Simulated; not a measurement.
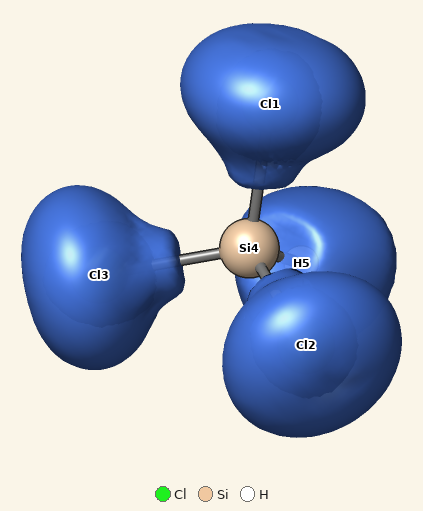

Figure 1: Cl3HSi (SMILES Cl[SiH](Cl)Cl). Isosurface of the electron localisation function at 0.8 (blue), seen at a tilt. Only the valence region is drawn (cores and ρ < 0.01 e/Å³ removed).

Geometry: r2SCAN-D4/def2-SVP.

Theory: isolated molecule in a Gaussian basis; Kohn-Sham density functional theory, functional PBE0.

Input

```
basis:
  gaussian: {orbitals: def2-TZVPD}
crystal:
  periodic: [false, false, false]
  atoms:
    - {symbol: Cl, position_ang: [-0.483946, 1.765970, -3.789415]}
    - {symbol: Cl, position_ang: [-2.161456, -0.594388, -2.119908]}
    - {symbol: Cl, position_ang: [1.023638, -1.109172, -2.993455]}
    - {symbol: Si, position_ang: [-0.332385, 0.295317, -2.370249]}
    - {symbol: H, position_ang: [0.112823, 0.882451, -1.092721]}
magnetization: {spin_polarized: false, initial_magnetization: 0}
hamiltonian: {xc: pbe0}
output: {forces: true, orbitals: {seedname: orbitals}}
```

Command:

```sh
dft run input.yaml --threads 1 --pin off --max-ram 2610MiB --events-out events.jsonl --progress --plain --runs-dir runs
```

Q: Where are the electrons localised?

A: The ELF exceeds this value in one region around a hydrogen nucleus and three regions on Cl in which the atom's valence shell and bonds are merged.

Values along some short contacts:
Si–Cl (2.05 Å): the ELF peaks at about 0.85 between the atoms, as expected for a polar covalent bond. Si–H (1.47 Å): the ELF climbs to about 1 towards the hydrogen, as it does in any bond to H.

Time and hardware: the run behind this (5 atoms in its input) took 27 s (wall time) on one thread of AMD EPYC (Zen 3). The host was shared, so the time is rough. The program was a development build.
